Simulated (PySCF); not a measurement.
# Excited-state calculation, with input and output: C₄H₃Cl₂O₂ (charge −1)

- system: C₄H₃Cl₂O₂, charge −1
- method: TDDFT OLYP/6-31G*, vertical, IEF-PCM dichloromethane (non-equilibrium linear response), core orbitals frozen in the response (PySCF 2.14.0)

The geometry comes from this level: GFN2-xTB. It belongs to a series of runs on one base structure; here: solvent dichloromethane; OLYP/6-31G*; 1 states; level_shift 0.1.

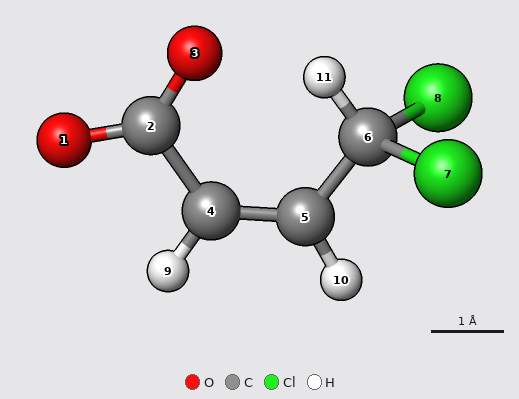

The input geometry (ball-and-stick view, seen at a tilt; atoms are numbered from 1 in the order of the input).

## Input file
```
{"job": {"kind": "uv", "xc": "OLYP", "basis": "6-31G*", "solvent": "dichloromethane", "nstates": 1, "ntriplets": 5, "tda": false, "scf": {"level_shift": 0.1}}, "charge": -1, "multiplicity": 1}
O     -2.964449     0.195988     0.156277
C     -1.756978     0.440362     0.237919
O     -1.195076     1.456653     0.683282
C     -0.846212    -0.703704    -0.299576
C      0.480743    -0.735311    -0.344654
C      1.302114     0.392838     0.143985
Cl     2.390803    -0.140721     1.454349
Cl     2.325746     1.040692    -1.167354
H     -1.409132    -1.552819    -0.669568
H      1.031512    -1.585706    -0.741834
H      0.646354     1.194399     0.521210
```

The first line tells a small driver script what to run in PySCF; the rest is the geometry in Å.

Run on 1 CPU thread, shared host.

Launched with:
```bash
OMP_NUM_THREADS=1 python <driver script> task.json out
```

## The program's output
```
final grid: 106856 points
cycle   1  E = -1224.7935296408  dE =  1.092e+00  |g| = 1.208e+00  |ddm| = 3.640e+00
cycle   2  E = -1224.1983660914  dE =  5.952e-01  |g| = 2.101e+00  |ddm| = 4.010e+00
cycle   3  E = -1225.0673690274  dE = -8.690e-01  |g| = 2.597e-01  |ddm| = 2.395e+00
cycle   4  E = -1225.0868115627  dE = -1.944e-02  |g| = 6.092e-02  |ddm| = 5.873e-01
cycle   5  E = -1225.0881163188  dE = -1.305e-03  |g| = 3.862e-02  |ddm| = 1.766e-01
cycle   6  E = -1225.0884776273  dE = -3.613e-04  |g| = 1.427e-02  |ddm| = 7.314e-02
cycle   7  E = -1225.0885327123  dE = -5.508e-05  |g| = 5.205e-03  |ddm| = 2.881e-02
cycle   8  E = -1225.0885411795  dE = -8.467e-06  |g| = 1.220e-03  |ddm| = 1.143e-02
cycle   9  E = -1225.0885418539  dE = -6.744e-07  |g| = 7.159e-04  |ddm| = 4.111e-03
cycle  10  E = -1225.0885420345  dE = -1.806e-07  |g| = 2.584e-04  |ddm| = 1.751e-03
cycle  11  E = -1225.0885420629  dE = -2.841e-08  |g| = 1.084e-04  |ddm| = 7.485e-04
cycle  12  E = -1225.0885420672  dE = -4.256e-09  |g| = 7.078e-05  |ddm| = 3.721e-04
cycle  13  E = -1225.0885420687  dE = -1.515e-09  |g| = 1.514e-05  |ddm| = 1.430e-04
cycle  14  E = -1225.0885420688  dE = -1.169e-10  |g| = 5.225e-06  |ddm| = 5.530e-05
level shift removed, Fock matrix diagonalised once more
converged SCF energy = -1225.0885420688

Static polarisability (au): isotropic 86.900, principal 67.024 67.094 126.582

Singlet excitations
state   eV       nm        f      main configurations
  1   3.0490    406.6   0.00047   H->L 1.00

Triplet excitations (Tamm-Dancoff, eV): 2.9295 3.0532 3.5635 3.6387 3.8595
```

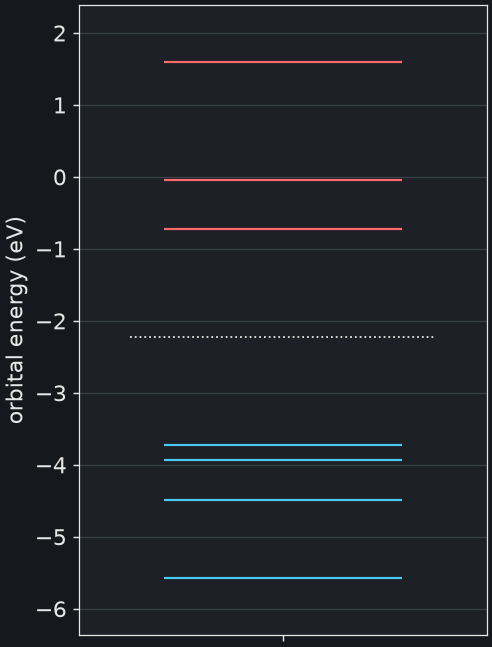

Orbital energies near the frontier; the dotted line parts filled from empty levels, and levels within 0.02 eV of each other stand side by side. Highest filled −3.72 eV, lowest empty −0.72 eV, 3.00 eV apart.

## Key numbers

- outcome: converged
- total energy: −1225.088542 hartree
- HOMO: −3.72 eV
- LUMO: −0.72 eV
- mean polarisability: 86.90 a.u.
- lowest singlet excitation: 3.05 eV
- wall time: 12 s
- peak memory: 0.65 GiB

## Notes

Settings chosen away from the usual ones: solvent dichloromethane; OLYP/6-31G*; 1 states; level_shift 0.1. The basis has no diffuse functions, and an anion's excited states can lie above the energy that detaches an electron; such roots aren't bound states.

Hardware used: one thread of Arm Neoverse V1. The machine was shared with other jobs.
